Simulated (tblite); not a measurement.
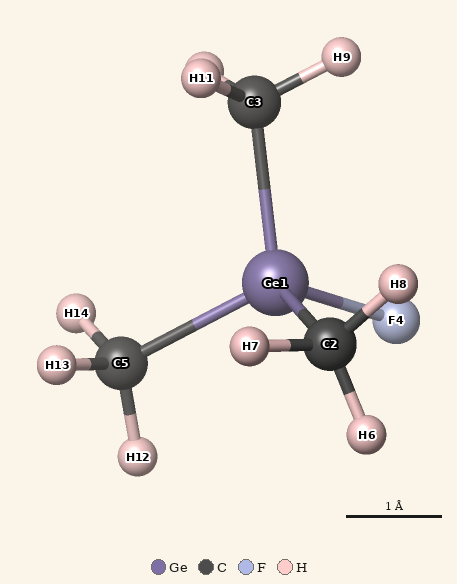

*The input geometry (ball-and-stick view, seen at a tilt; atoms are numbered from 1 in the order of the input). Sticks mark near contacts.*

# C3H9FGe: geometry relaxation (part 1 of 2)

- system: C3H9FGe
- method: GFN2-xTB geometry optimisation, gas phase (tblite 0.8.0)

**Input**
```
{"job": {"kind": "relax", "xc": "GFN2-xTB", "basis": "xTB"}, "charge": 0, "multiplicity": 1}
Ge    -0.506740     1.186928    -1.022073
C     -1.024988     2.151958     0.566306
C     -1.165718    -0.605837    -0.922977
F     -1.239980     2.002766    -2.453785
C      1.383220     1.201301    -1.190599
H     -0.927117     3.167951     0.420902
H     -0.384684     1.855872     1.375155
H     -2.002726     1.927614     0.792084
H     -2.185376    -0.632886    -1.080202
H     -0.695957    -1.193557    -1.662678
H     -0.930495    -1.011385     0.016684
H      1.724605     2.130464    -1.547986
H      1.850947     0.984652    -0.285834
H      1.707716     0.460965    -1.898411
```

The first line tells a small driver script what to run in tblite; the rest is the geometry in Å.

Run on 1 CPU thread, shared host.

Launch command:
```bash
OMP_NUM_THREADS=1 python <driver script> task.json out
```

**Log**
```
step      E/eV     max force
  0    -481.22436    2.290
  1    -481.46499    0.791
  2    -481.54289    0.795
  3    -481.59162    0.486
  4    -481.61637    0.411
  5    -481.64258    0.292
  6    -481.66227    0.345
  7    -481.67900    0.307
  8    -481.69050    0.246
  9    -481.69619    0.156
 10    -481.69907    0.123
 11    -481.70142    0.161
 12    -481.70436    0.306
 13    -481.70918    0.422
 14    -481.71607    0.432
 15    -481.72364    0.298
 16    -481.73091    0.232
 17    -481.73780    0.333
 18    -481.74370    0.342
 19    -481.74903    0.252
 20    -481.75203    0.108
 21    -481.75276    0.044
 22    -481.75296    0.044
 23    -481.75310    0.044
 24    -481.75324    0.029
 25    -481.75331    0.020
 26    -481.75334    0.011
 27    -481.75336    0.011
 28    -481.75339    0.014
 29    -481.75343    0.021
 30    -481.75348    0.020
 31    -481.75355    0.022
 32    -481.75363    0.027
 33    -481.75376    0.034
 34    -481.75396    0.036
 35    -481.75418    0.036
 36    -481.75435    0.045
 37    -481.75451    0.049
 38    -481.75473    0.050
 39    -481.75510    0.057
 40    -481.75562    0.068
 41    -481.75619    0.056
 42    -481.75669    0.045
 43    -481.75702    0.038
 44    -481.75723    0.028
 45    -481.75729    0.033
 46    -481.75738    0.031
 47    -481.75742    0.019
 48    -481.75749    0.014
 49    -481.75758    0.020
 50    -481.75769    0.028
 51    -481.75779    0.025
 52    -481.75788    0.021
 53    -481.75796    0.025
 54    -481.75807    0.040
 55    -481.75822    0.043
 56    -481.75837    0.030
 57    -481.75851    0.031
 58    -481.75865    0.035
 59    -481.75884    0.056
 60    -481.75900    0.060
 61    -481.75916    0.053
 62    -481.75931    0.028
 63    -481.75939    0.020
 64    -481.75942    0.023
 65    -481.75949    0.026
 66    -481.75954    0.018
 67    -481.75958    0.016
 68    -481.75962    0.022
 69    -481.75967    0.034
 70    -481.75974    0.035
 71    -481.75980    0.021
 72    -481.75982    0.009
 73    -481.75983    0.006
```

**Trajectory as extended XYZ (Å, eV, eV/Å), 26 frames, from step=0 to step=73**
```
14
Properties=species:S:1:pos:R:3:forces:R:3 step=0 energy=-481.22436
Ge   -0.5067    1.1869   -1.0221   -0.5880   0.4820  -0.1830
C    -1.0250    2.1520    0.5663    1.1920  -0.7920  -0.1700
C    -1.1657   -0.6058   -0.9230    0.7590   0.1650  -0.3940
F    -1.2400    2.0028   -2.4538    0.1540  -0.1620   0.2420
C     1.3832    1.2013   -1.1906    0.3000  -0.3370  -1.3050
H    -0.9271    3.1680    0.4209    0.1550   2.1640  -0.1610
H    -0.3847    1.8559    1.3752    0.2340  -0.1590   0.3910
H    -2.0027    1.9276    0.7921   -2.1470  -0.3830   0.6970
H    -2.1854   -0.6329   -1.0802   -2.0940  -0.2020  -0.2300
H    -0.6960   -1.1936   -1.6627    0.4540  -0.7950  -0.8450
H    -0.9305   -1.0114    0.0167    0.2230  -0.5000   1.2050
H     1.7246    2.1305   -1.5480    0.5200   1.1580  -0.3490
H     1.8509    0.9847   -0.2858    0.6510  -0.2640   1.5070
H     1.7077    0.4610   -1.8984    0.1870  -0.3760  -0.4050
14
Properties=species:S:1:pos:R:3:forces:R:3 step=3 energy=-481.59162
Ge   -0.5191    1.2037   -1.0369    0.2000  -0.1880   0.2090
C    -1.0254    2.1627    0.5760   -0.2570   0.3240   0.2550
C    -1.1703   -0.6271   -0.9369   -0.2080  -0.3470  -0.0620
F    -1.2345    1.9965   -2.4434   -0.0370   0.0430  -0.0680
C     1.4203    1.2004   -1.2208    0.3160   0.0800  -0.0780
H    -0.9237    3.2336    0.4231   -0.0910   0.0110   0.2130
H    -0.3736    1.8483    1.3947   -0.2110   0.1190  -0.1390
H    -2.0598    1.9221    0.8193    0.1060   0.2000   0.1620
H    -2.2477   -0.6468   -1.0850    0.0700  -0.2350   0.0280
H    -0.6804   -1.2308   -1.6972   -0.1800  -0.1340   0.0680
H    -0.9258   -1.0268    0.0516   -0.1280   0.0180  -0.2740
H     1.7522    2.1748   -1.5622    0.2580  -0.0490  -0.0180
H     1.8658    0.9802   -0.2479   -0.0260   0.0820  -0.2440
H     1.7246    0.4361   -1.9279    0.1860   0.0760  -0.0510
14
Properties=species:S:1:pos:R:3:forces:R:3 step=6 energy=-481.66227
Ge   -0.5033    1.1901   -1.0184   -0.0370  -0.0280   0.0780
C    -1.0540    2.2012    0.6001    0.1510  -0.1960  -0.2410
C    -1.1946   -0.6680   -0.9518    0.1340   0.2710  -0.0340
F    -1.2342    1.9965   -2.4430    0.0660  -0.0660   0.1050
C     1.4665    1.2100   -1.2429   -0.2780  -0.0050  -0.0480
H    -0.9354    3.2674    0.4523   -0.1130   0.0330   0.1240
H    -0.3930    1.8612    1.3936   -0.1020   0.1500   0.0910
H    -2.0761    1.9474    0.8537   -0.0560   0.1920   0.0870
H    -2.2696   -0.6848   -1.0851    0.0050  -0.1500  -0.0450
H    -0.6970   -1.2687   -1.7067   -0.1780  -0.1080   0.0390
H    -0.9402   -1.0376    0.0371   -0.0870  -0.1820  -0.0560
H     1.7998    2.1886   -1.5724    0.1530  -0.1230  -0.0320
H     1.8746    0.9881   -0.2611    0.1940   0.0180  -0.1160
H     1.7592    0.4356   -1.9488    0.1490   0.1950   0.0480
14
Properties=species:S:1:pos:R:3:forces:R:3 step=9 energy=-481.69619
Ge   -0.4981    1.1811   -1.0043   -0.0690   0.0830  -0.1130
C    -1.0610    2.2085    0.5947   -0.0090   0.0050   0.0670
C    -1.1995   -0.6694   -0.9613   -0.0180  -0.0560   0.0450
F    -1.2264    1.9885   -2.4300    0.0620  -0.0730   0.1130
C     1.4674    1.2165   -1.2551    0.0270   0.0030   0.0520
H    -0.9539    3.2825    0.4799   -0.0130  -0.0350  -0.0770
H    -0.4141    1.8845    1.4033    0.0230   0.0450   0.1220
H    -2.0847    1.9828    0.8780   -0.0270   0.0410  -0.0750
H    -2.2755   -0.7192   -1.0900   -0.0030   0.0670  -0.0490
H    -0.7255   -1.2984   -1.7073   -0.0170   0.0150  -0.0520
H    -0.9577   -1.0626    0.0207   -0.0120  -0.1210   0.0450
H     1.8393    2.1817   -1.5814   -0.0610   0.0160  -0.0370
H     1.8994    0.9948   -0.2841    0.1270  -0.0170   0.0060
H     1.7930    0.4554   -1.9567   -0.0100   0.0260  -0.0480
14
Properties=species:S:1:pos:R:3:forces:R:3 step=12 energy=-481.70436
Ge   -0.5020    1.1844   -1.0075    0.1290  -0.1530   0.2320
C    -1.0610    2.2085    0.6006   -0.0030   0.0240   0.0400
C    -1.2008   -0.6745   -0.9579   -0.0100  -0.0440  -0.0010
F    -1.2189    1.9797   -2.4168   -0.0380   0.0350  -0.0730
C     1.4697    1.2176   -1.2522    0.0620  -0.0010  -0.0140
H    -0.9585    3.2812    0.4745    0.0280   0.0010  -0.0670
H    -0.4170    1.8957    1.4195   -0.0550   0.0430   0.0170
H    -2.0902    1.9942    0.8728   -0.0070  -0.0110  -0.0360
H    -2.2767   -0.7164   -1.0969    0.0050   0.0590  -0.0010
H    -0.7335   -1.3007   -1.7129   -0.0020   0.0430  -0.0080
H    -0.9632   -1.0828    0.0218   -0.0330  -0.0430  -0.0440
H     1.8377    2.1820   -1.5872   -0.0710   0.0320   0.0040
H     1.9204    0.9941   -0.2885    0.0430   0.0060  -0.0310
H     1.7967    0.4638   -1.9628   -0.0480   0.0090  -0.0170
14
Properties=species:S:1:pos:R:3:forces:R:3 step=15 energy=-481.72364
Ge   -0.4818    1.1587   -0.9632    0.1390  -0.1420   0.2220
C    -1.0671    2.2202    0.6284    0.0410  -0.0440  -0.1990
C    -1.2110   -0.7048   -0.9504    0.0640   0.1630  -0.0760
F    -1.2026    1.9583   -2.3888    0.0270  -0.0420   0.0690
C     1.4968    1.2218   -1.2493   -0.0910  -0.0170  -0.0800
H    -0.9660    3.2832    0.4451    0.1010   0.0680  -0.0200
H    -0.4421    1.9422    1.4752   -0.1520   0.0470  -0.0410
H    -2.1108    2.0283    0.8538    0.0120  -0.0940   0.0770
H    -2.2831   -0.6980   -1.1170   -0.0290   0.0190   0.0910
H    -0.7588   -1.3035   -1.7348    0.0580   0.0000   0.0060
H    -0.9904   -1.1577    0.0134   -0.0730  -0.0010  -0.0870
H     1.8212    2.1947   -1.6043   -0.0520   0.0550   0.0880
H     1.9969    0.9947   -0.3112   -0.0060   0.0440  -0.0580
H     1.8014    0.4888   -1.9902   -0.0370  -0.0570   0.0080
14
Properties=species:S:1:pos:R:3:forces:R:3 step=18 energy=-481.74370
Ge   -0.4475    1.1205   -0.9008   -0.0760   0.1240  -0.1970
C    -1.0669    2.2238    0.6303   -0.0510   0.0660   0.0100
C    -1.2115   -0.7114   -0.9487   -0.0320  -0.0540  -0.0180
F    -1.1822    1.9306   -2.3496    0.1330  -0.1560   0.2730
C     1.5066    1.2220   -1.2493    0.0310  -0.0030  -0.0110
H    -0.9550    3.2806    0.4069    0.0590  -0.0060  -0.0090
H    -0.4835    1.9887    1.5174   -0.0640   0.0150  -0.0440
H    -2.1183    2.0403    0.8359    0.0380  -0.0470   0.0170
H    -2.2829   -0.6670   -1.1215    0.0020   0.0230   0.0580
H    -0.7698   -1.2937   -1.7509    0.0470   0.0040  -0.0250
H    -1.0229   -1.2212   -0.0074   -0.0330   0.0290  -0.0370
H     1.7845    2.2099   -1.6041   -0.0300   0.0200   0.0580
H     2.0613    1.0007   -0.3411   -0.0240   0.0330  -0.0410
H     1.7907    0.5030   -2.0104   -0.0010  -0.0490  -0.0310
14
Properties=species:S:1:pos:R:3:forces:R:3 step=21 energy=-481.75276
Ge   -0.4333    1.1067   -0.8778   -0.0080  -0.0150   0.0150
C    -1.0704    2.2313    0.6314   -0.0170   0.0170   0.0270
C    -1.2140   -0.7193   -0.9507   -0.0150  -0.0280   0.0000
F    -1.1594    1.9018   -2.3046    0.0140  -0.0160   0.0250
C     1.5149    1.2219   -1.2528    0.0030  -0.0020   0.0000
H    -0.9443    3.2818    0.3858   -0.0100  -0.0100   0.0050
H    -0.5129    2.0169    1.5376    0.0330  -0.0120  -0.0130
H    -2.1221    2.0443    0.8284   -0.0080   0.0190  -0.0390
H    -2.2848   -0.6494   -1.1195    0.0090   0.0010  -0.0060
H    -0.7729   -1.2896   -1.7631   -0.0100   0.0170  -0.0110
H    -1.0446   -1.2553   -0.0222    0.0160   0.0230   0.0110
H     1.7636    2.2207   -1.5995    0.0010  -0.0160   0.0000
H     2.0965    1.0071   -0.3615   -0.0210  -0.0020  -0.0060
H     1.7865    0.5080   -2.0251    0.0140   0.0250  -0.0090
14
Properties=species:S:1:pos:R:3:forces:R:3 step=24 energy=-481.75324
Ge   -0.4336    1.1048   -0.8752    0.0110  -0.0110   0.0220
C    -1.0715    2.2326    0.6339    0.0130  -0.0150  -0.0210
C    -1.2152   -0.7219   -0.9505    0.0100   0.0210   0.0000
F    -1.1574    1.8993   -2.3009   -0.0010  -0.0030   0.0010
C     1.5152    1.2217   -1.2529   -0.0150  -0.0030  -0.0040
H    -0.9454    3.2817    0.3857    0.0040   0.0120   0.0040
H    -0.5106    2.0170    1.5377   -0.0020  -0.0040  -0.0040
H    -2.1241    2.0471    0.8246   -0.0100   0.0060  -0.0030
H    -2.2850   -0.6493   -1.1204   -0.0120  -0.0070   0.0050
H    -0.7745   -1.2885   -1.7651   -0.0010   0.0000  -0.0060
H    -1.0437   -1.2552   -0.0212    0.0060   0.0010   0.0030
H     1.7635    2.2200   -1.5998   -0.0030   0.0080   0.0060
H     2.0966    1.0068   -0.3624   -0.0050  -0.0070   0.0070
H     1.7883    0.5108   -2.0270    0.0070   0.0030  -0.0090
14
Properties=species:S:1:pos:R:3:forces:R:3 step=27 energy=-481.75336
Ge   -0.4325    1.1033   -0.8729    0.0000   0.0040  -0.0110
C    -1.0711    2.2321    0.6327   -0.0010   0.0040   0.0000
C    -1.2149   -0.7210   -0.9504   -0.0030  -0.0040   0.0030
F    -1.1564    1.8976   -2.2986   -0.0030  -0.0010  -0.0030
C     1.5142    1.2213   -1.2532    0.0080   0.0000   0.0010
H    -0.9445    3.2818    0.3854    0.0050  -0.0010   0.0010
H    -0.5108    2.0167    1.5370   -0.0060  -0.0030   0.0010
H    -2.1245    2.0477    0.8227    0.0040   0.0060  -0.0040
H    -2.2853   -0.6491   -1.1196    0.0010  -0.0040   0.0060
H    -0.7747   -1.2873   -1.7659   -0.0050   0.0030   0.0020
H    -1.0430   -1.2547   -0.0213    0.0050  -0.0040  -0.0020
H     1.7620    2.2204   -1.5986   -0.0060   0.0040   0.0060
H     2.0957    1.0062   -0.3625   -0.0010  -0.0080   0.0020
H     1.7887    0.5118   -2.0282    0.0020   0.0050  -0.0040
14
Properties=species:S:1:pos:R:3:forces:R:3 step=30 energy=-481.75348
Ge   -0.4321    1.1036   -0.8745   -0.0140  -0.0040  -0.0050
C    -1.0704    2.2323    0.6307   -0.0070   0.0120   0.0150
C    -1.2152   -0.7203   -0.9496   -0.0050  -0.0170   0.0010
F    -1.1575    1.8967   -2.2991   -0.0040   0.0040  -0.0120
C     1.5149    1.2209   -1.2534   -0.0030   0.0020   0.0040
H    -0.9425    3.2827    0.3868    0.0100  -0.0040  -0.0040
H    -0.5122    2.0142    1.5357   -0.0010  -0.0020   0.0020
H    -2.1242    2.0503    0.8208    0.0020   0.0000  -0.0100
H    -2.2862   -0.6516   -1.1169    0.0080   0.0040   0.0110
H    -0.7762   -1.2863   -1.7659   -0.0020   0.0010   0.0000
H    -1.0399   -1.2545   -0.0212    0.0030   0.0000  -0.0040
H     1.7603    2.2221   -1.5954    0.0070  -0.0070   0.0130
H     2.0930    1.0028   -0.3608    0.0030   0.0010  -0.0160
H     1.7907    0.5140   -2.0306    0.0020   0.0110   0.0050
14
Properties=species:S:1:pos:R:3:forces:R:3 step=33 energy=-481.75376
Ge   -0.4324    1.1018   -0.8755   -0.0120  -0.0010   0.0180
C    -1.0694    2.2347    0.6296    0.0050  -0.0140  -0.0140
C    -1.2165   -0.7228   -0.9468    0.0150   0.0080  -0.0080
F    -1.1595    1.8932   -2.3003    0.0000   0.0010  -0.0110
C     1.5161    1.2206   -1.2528   -0.0340   0.0020  -0.0030
H    -0.9355    3.2841    0.3868    0.0220   0.0090  -0.0040
H    -0.5175    2.0112    1.5369    0.0000   0.0020   0.0020
H    -2.1248    2.0586    0.8121   -0.0180  -0.0070   0.0000
H    -2.2877   -0.6552   -1.1090   -0.0130   0.0070   0.0180
H    -0.7817   -1.2838   -1.7680    0.0090  -0.0180  -0.0150
H    -1.0335   -1.2595   -0.0219    0.0000  -0.0030   0.0070
H     1.7564    2.2257   -1.5855    0.0250   0.0060   0.0190
H     2.0929    0.9945   -0.3618    0.0090   0.0080  -0.0110
H     1.7958    0.5237   -2.0372   -0.0080  -0.0010   0.0030
```

The GFN2-xTB geometry optimisation behind this (14 atoms in its input) took 1.4 s on one thread of Arm Neoverse V1. The machine was shared, so the time is rough.
